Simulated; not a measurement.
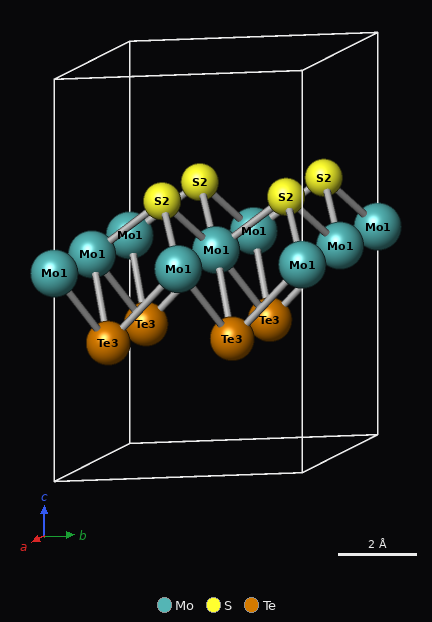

The input geometry (ball-and-stick view of the 2 × 2 repeat of the cell, with the vacuum cut short, seen slightly off an axis; atoms are numbered from 1 in the order of the input). An atom can appear more than once, as a periodic image. Near neighbours in the periodic cell (some may lie outside the picture): Mo has 3 S at 2.40 Å and 3 Te at 2.77 Å; S has 3 Mo at 2.40 Å; Te has 3 Mo at 2.77 Å.

# Run report: MoTeS, single-point calculation

System: MoTeS (slab, 3 atoms in the cell).
Method: DFT PBE+D3(BJ), scalar-relativistic, plane waves, PAW, no spin polarisation.

It belongs to a series of runs on one base structure; here: clean surface. Figures and captions count atoms from 1; the log counts them from 0 in places.

### Log
```
Engine: dft, aarch64-unknown-linux-gnu
Pseudopotentials: kind: paw
Pseudopotential: Mo, paw, valence charge 14, recommended cutoff 420 eV (normal), Mo.paw
Pseudopotential: S, paw, valence charge 6, recommended cutoff 420 eV (normal), S.paw
Pseudopotential: Te, paw, valence charge 16, recommended cutoff 420 eV (normal), Te.paw
Functional definition: PBE
  parameter kappa = 0.804
  parameter beta = 0.06672455060314922
  exchange = pbe_x(kappa = kappa, mu = beta*pi^2/3)
  correlation = pbe_c(beta = beta)
Crystal: 3 atoms, lattice volume = 200.191 Å³
Basis set: ecut = 420 eV, 3995 PW (Γ), exchange–correlation on 48×48×288 points (8 copies of the dense FFT grid, shifted against one another)
Bands: 22, of which v1, the nominal top of the filled ones, is band 18 counted from 1 (17 counted from 0)
Symmetry: 6 space group operations
Space group: P3m1 (ITA 156), of the structure as read, at distance tolerance 5.8e-5 Å
k-points: 61 of 576 (time reversal used)
Non-local potential: Mo, projectors of the file, l = 0: 3, l = 1: 2, l = 2: 2, l = 3: 1
Non-local potential: S, projectors of the file, l = 0: 2, l = 1: 2, l = 2: 2
Non-local potential: Te, projectors of the file, l = 0: 2, l = 1: 2, l = 2: 2, l = 3: 2
PAW form: soft (Blöchl's): semilocal exchange-correlation on the pseudo side does not see the compensation charge
PAW one-centre angular grid: Mo, 590 points (default); XC on 64 Gauss nodes
PAW one-centre angular grid: S, 110 points (default); XC on 64 Gauss nodes
PAW one-centre angular grid: Te, 590 points (default); XC on 64 Gauss nodes
Initial density: read from a saved state, or passed on in memory by an earlier SCF of this step, an earlier step, the calling program or the single point that the run made first
Stability of the state it starts from, as read at its close in the unpolarized treatment: not read negative (Ritz values of 1 − χ₀K, real part plus size of imaginary part, from 0.98 to 4.9, by its mixing steps under the symmetry group of the SCF that read it)
Initial wavefunctions: pseudopotential atomic-orbital guess
Functional: x = pbe(κ = 0.804, μ = 0.2195149727645171), c = pbe(β = 0.06672455060314922)
iter 1 solved again at ethr=3.48e-7 eV; its pass at ethr=3.10e-3 eV (dr2=1.25e-4 eV) is discarded
SCF iter   1: F=—  HF=-12840.184266 eV  |F-HF|=—  |Δ(HF+E_count)|=         —  Δρ=8.23e-5  dr2=1.46e-5  ethr=3.48e-7  p=-0.070 e·Å  D=-6.32e-2 V/Å  ΔV_dip=1.36 eV  dr2_dipole=2.52e-6  V_vac-E_F(+/−)=5.34/3.99 eV  ⟨swp⟩=4.0  Hψ=12268  notcnv=0
efield: sawtooth ramp at fractional position 0.9800 (handed on by an earlier solve), width 0.0400; the density the first Hamiltonian is built on has a dipole p = -0.070 e·Å; the dipole correction subtracts the counter field D = -6.32e-2 V/Å, which shifts the + side's vacuum level by +1.36 eV against the − side's; the planar-averaged density in the ramp window peaks in size at 1.3e-6 e/Å³
preconditioner: auto → none  [insulator: Δε(μ)=0.341 eV  Ē_g=7.340 eV  σ=0.050 eV  W_gap=1.00  n_scr=14 (ndim 8)  ℏωp=11.1 eV  f_vac=0.662  D(μ)=0.00/eV (n_scr^D=0)  ε∞_Penn≈3.3]
SCF iter   2: F=—  HF=-12840.184262 eV  |F-HF|=—  |Δ(HF+E_count)|=   3.75e-6  Δρ=1.15e-4  dr2=3.43e-4  ethr=4.05e-8  p=-0.069 e·Å  D=-6.21e-2 V/Å  ΔV_dip=1.34 eV  dr2_dipole=9.11e-5  V_vac-E_F(+/−)=5.33/4.00 eV  ⟨swp⟩=3.6  Hψ=3061  notcnv=0
SCF iter   3: F=—  HF=-12840.184236 eV  |F-HF|=—  |Δ(HF+E_count)|=   2.65e-5  Δρ=3.74e-5  dr2=3.10e-5  ethr=4.05e-8  p=-0.070 e·Å  D=-6.32e-2 V/Å  ΔV_dip=1.36 eV  dr2_dipole=7.91e-6  V_vac-E_F(+/−)=5.34/3.99 eV  ⟨swp⟩=3.6  Hψ=2836  notcnv=0
SCF iter   4: F=—  HF=-12840.184233 eV  |F-HF|=—  |Δ(HF+E_count)|=   2.57e-6  Δρ=1.08e-5  dr2=8.47e-7  ethr=4.05e-8  p=-0.070 e·Å  D=-6.30e-2 V/Å  ΔV_dip=1.36 eV  dr2_dipole=1.61e-7  V_vac-E_F(+/−)=5.34/3.99 eV  ⟨swp⟩=2.0  Hψ=1490  notcnv=0
SCF iter   5: F=—  HF=-12840.184233 eV  |F-HF|=—  |Δ(HF+E_count)|=   3.94e-8  Δρ=9.70e-6  dr2=7.10e-7  ethr=2.35e-9  p=-0.070 e·Å  D=-6.30e-2 V/Å  ΔV_dip=1.35 eV  dr2_dipole=1.53e-8  V_vac-E_F(+/−)=5.34/3.99 eV  ⟨swp⟩=2.0  Hψ=1715  notcnv=0
SCF iter   6: F=-12840.184233 eV  HF=-12840.184233 eV  |F-HF|=3.15e-9  |Δ(HF+E_count)|=   8.29e-8  Δρ=2.16e-6  dr2=7.37e-9  ethr=2.78e-10  p=-0.070 e·Å  D=-6.30e-2 V/Å  ΔV_dip=1.35 eV  dr2_dipole=2.05e-10  V_vac-E_F(+/−)=5.34/3.99 eV  ⟨swp⟩=15.6  Hψ=12193  notcnv=0
SCF 1 converged in 6 iterations: F = -12840.184233 eV  dr2 = 7.37e-9
  greatest PAW one-centre occupation: 0.998 electrons in one spin orbital (limit 2), on the Mo atom at site 0 (counted from 0), in its partial waves of l = 0
NSCF: frozen V_eff on 61 k-points
efield: sawtooth ramp at fractional position 0.9800 (kept from the solve that this one continues, or follows in the run), width 0.0400; the density the first Hamiltonian is built on has a dipole p = -0.070 e·Å; the dipole correction subtracts the counter field D = -6.30e-2 V/Å, which shifts the + side's vacuum level by +1.35 eV against the − side's; the planar-averaged density in the ramp window peaks in size at 1.3e-6 e/Å³
SCF converged after 6 iterations
Free energy (F): -12840.184233 eV
Harris-Foulkes:  -12840.184233 eV  (|F-HF|=3.15e-9)
Internal energy: -12840.184233 eV  (E = F + TS)
E sigma→0 (E₀):  -12840.184233 eV
Fermi energy:    0.719580 eV
Dipole field:    D = -0.063003 V/Å  (p = -0.069702 e·Å, saw-weighted, corrected)
Work function:   Φ+ = 5.3426 eV   Φ− = 3.9878 eV
Levels:          The Fermi level and band energies are counted from a zero that moves with the ramp; work functions are not
--- Per-component energies (eV) ---
  E_band       = -779.715021
  E_kinetic    = 730.216779
  E_local      = -28965.854221  (includes V_loc(G=0)·N_el)
  E_nonlocal   = -138.444517
  E_hartree    = 14272.887902
  E_xc         = -405.438122
  E_vxc        = -421.363705  (∫ρ·V_xc dr)
  E_paw        = -8464.233529  (= ΣΔE_a)
  E_vpaw       = -529.189964  (= ΣTr[D̂ρ^β])
  E_aug_tail   = -0.000160  (compensation charges beyond the density's cutoff)
  E_efield     = 0.002196  (sawtooth field / dipole correction)
  E_vefield    = -0.859504  (∫n·V_field dr)
  E_ewald      = 10131.783308
  E_disp       = -1.103871  (pairwise vdW)
  E_smearing   = -0.000000  (= −TS)
  E_closure    = -0.000000  (closes the sum)
  Σ components = -12840.184233   (vs F -12840.184233, Δ=0.00e0)
--- Forces (eV/Å), atoms counted from 1 ---
  atom   1  Mo    -0.00000000     0.00000000     0.00782823
  atom   2  S      0.00000000    -0.00000000    -0.00163109
  atom   3  Te    -0.00000000    -0.00000000    -0.00619913
  max |Σ_I F_I| component: 1.98e-6 eV/Å
--- Band table (eV; the first three rows and the last of 61) ---
  k-point 0: bands = ["-60.6389", "-36.7270", "-36.7270", "-36.6327", "-36.6327", "-36.6274", "-34.7648", "-34.6223", "-34.6223", "-13.5120", "-12.6507", "-5.2930", "-2.8416", "-2.5445", "-2.5445", "0.1023", "0.1023", "0.1513", "2.1060", "2.1060", "3.9235", "4.6733"]
  k-point 1: bands = ["-60.6385", "-36.7270", "-36.7262", "-36.6332", "-36.6328", "-36.6270", "-34.7637", "-34.6270", "-34.6234", "-13.4849", "-12.6339", "-5.2601", "-2.9776", "-2.5340", "-2.4331", "0.0179", "0.0671", "0.1581", "2.0524", "2.1338", "3.9577", "4.4729"]
  k-point 2: bands = ["-60.6373", "-36.7273", "-36.7238", "-36.6345", "-36.6332", "-36.6258", "-34.7602", "-34.6407", "-34.6265", "-13.4051", "-12.5833", "-5.1631", "-3.2134", "-2.5059", "-2.2688", "-0.2237", "-0.0222", "0.1522", "1.9219", "2.1990", "3.9530", "4.1151"]
  k-point 60: bands = ["-60.6109", "-36.7063", "-36.6996", "-36.6519", "-36.6512", "-36.6017", "-34.8130", "-34.8044", "-34.6881", "-11.8705", "-9.9538", "-4.6475", "-4.6245", "-4.5197", "-3.0528", "-2.7482", "-2.5396", "0.5533", "1.2764", "1.5793", "3.7470", "3.9963"]
--- Band densities, each state counted as filled ---
  window                                       electrons  max residual (eV)  cut levels
  e_range: [-2.2, -1.4]                         0.968750             3.5e-9           0
  e_range: [-1.4, -0.8]                         0.562500             2.6e-9           0
  e_range: [-0.8, -0.45]                        1.708333             3.5e-9           0
  e_range: [-0.45, 0]                           0.319444             3.4e-9           0
  e_range: [0, 0.45]                            0.750000             2.3e-6           0
  e_range: [0.45, 0.8]                          0.756944             3.3e-6           0
  e_range: [0.8, 1.4]                           1.534722             3.4e-6           0
  e_range: [1.4, 2]                             0.958333             2.7e-6           0
```

### File band_densities.tsv
```
# window	n_electrons	max_residual_ev	n_cut_levels
# fermi_ev = 0.719580
# range_zeros_ev = 0.719580
# range_zeros_ev: from where a range's energies are measured, in spin up and in spin down where the run solves two channels
e_range_-2.2_-1.4	0.968750	3.534e-9	0
e_range_-1.4_-0.8	0.562500	2.598e-9	0
e_range_-0.8_-0.45	1.708333	3.478e-9	0
e_range_-0.45_0	0.319444	3.351e-9	0
e_range_0_0.45	0.750000	2.312e-6	0
e_range_0.45_0.8	0.756944	3.343e-6	0
e_range_0.8_1.4	1.534722	3.414e-6	0
e_range_1.4_2	0.958333	2.694e-6	0
```

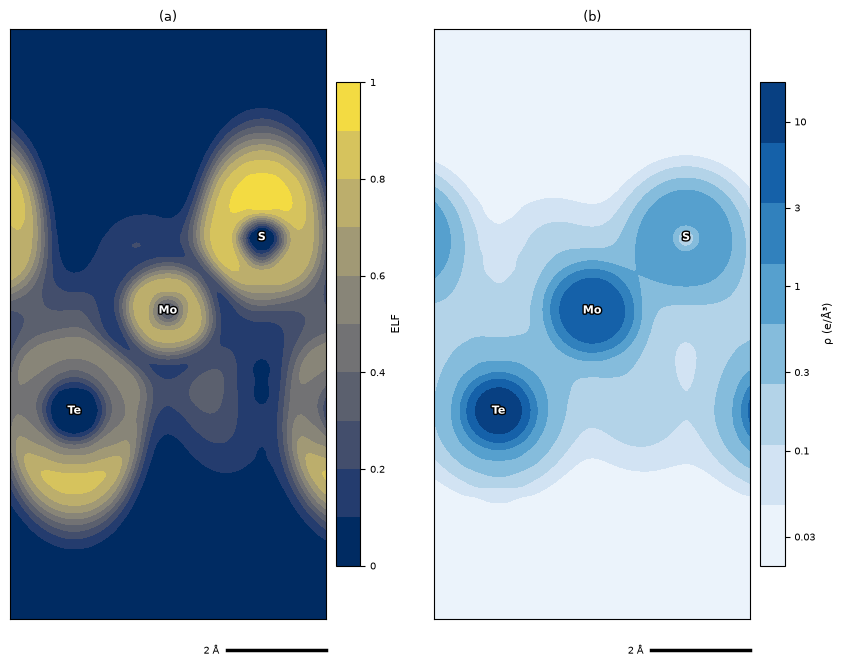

(a) electron localisation function; (b) valence pseudo-density on the (110) plane of the calculation cell, a cut from vacuum to vacuum. Atoms in the plane: Mo, S and Te. Mo–S (2.40 Å): ρ is about 0.59 e/Å³ halfway; the ELF is about 0.40 at the midpoint. Te–Mo (2.77 Å): ρ is about 0.39 e/Å³ halfway; the ELF is about 0.45 at the midpoint. The density dies away to nearly zero in the vacuum. The strong features right at Mo lie inside the PAW spheres (semicore, d or f shells) and say nothing about bonding. In a PAW calculation such maps are meaningful between the atoms, not at the nuclei.

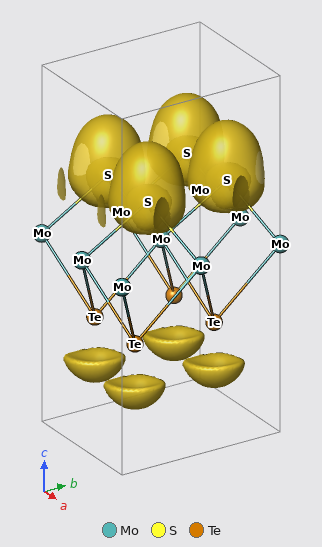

Isosurface of the ELF at 0.75 (yellow), seen slightly off an axis. Only the valence region is drawn (cores and ρ < 0.01 e/Å³ removed). Sticks mark near contacts. Profiles from the grid: Mo–S (2.40 Å): the ELF is about 0.40 at the midpoint. Te–Mo (2.77 Å): the ELF is about 0.45 at the midpoint.

The run was set up as follows.

### Input
```yaml
crystal:
  lattice:
    - [3.278702494, 0.0, 0.0]
    - [-1.639351247, 2.8394396512, 0.0]
    - [0.0, 0.0, 21.503545793]
  atoms:
    - { symbol: Mo, position: [0.0, 0.0, 0.5126415754] }
    - { symbol: S, position: [0.3333333333, 0.6666666667, 0.581464374] }
    - { symbol: Te, position: [0.6666666667, 0.3333333333, 0.418535626] }
basis:
  ecutwfc: 420.0
  fft_grid_basis: typed
kpoints:
  mp_grid: { grid: [24, 24, 1] }
hamiltonian:
  xc: pbe
  dispersion: d3bj
  pseudopotentials: { kind: paw }
scf:
  occupations: { method: gaussian, width: 0.05 }
output:
  forces: true
  eigenvalues: true
  band_densities:
    - { e_range: [-2.2, -1.4] }
    - { e_range: [-1.4, -0.8] }
    - { e_range: [-0.8, -0.45] }
    - { e_range: [-0.45, 0.0] }
    - { e_range: [0.0, 0.45] }
    - { e_range: [0.45, 0.8] }
    - { e_range: [0.8, 1.4] }
    - { e_range: [1.4, 2.0] }
  band_residual_tolerance: 1.0e-05
  write_potential: true
  elf: true
  write_density: true
  volumetric_format: npy
efield:
  axis: 3
  dipole_correction: true
  ramp_width: 0.04
checkpoint:
  read: start.run
  write: ck
  compress: false
  write_wavefunctions: false
  write_every: 100000
```

Launched with:
```bash
dft run input.yaml --threads 1 --pin off --max-ram 2211MiB --backend cpu --events-out ev --progress --plain --runs-dir out
```

### Summary

```json
{"quantity": "outcome", "value": "converged"}
{"quantity": "electrons treated", "value": "36"}
{"quantity": "free energy", "value": "−12840.1842 eV"}
{"quantity": "work function, top face", "value": "5.34 eV"}
{"quantity": "work function, bottom face", "value": "3.99 eV"}
{"quantity": "Fermi energy", "value": "0.720 eV"}
{"quantity": "gap on the k-point mesh", "value": "0.34 eV"}
{"quantity": "work function (upper face)", "value": "5.34 eV"}
{"quantity": "largest force (length of the vector)", "value": "0.008 eV/Å"}
{"quantity": "hardware", "value": "1 thread of Arm Neoverse N1, 98 GiB of memory available, shared host"}
{"quantity": "wall time", "value": "90 s"}
{"quantity": "peak memory", "value": "0.55 GiB"}
```
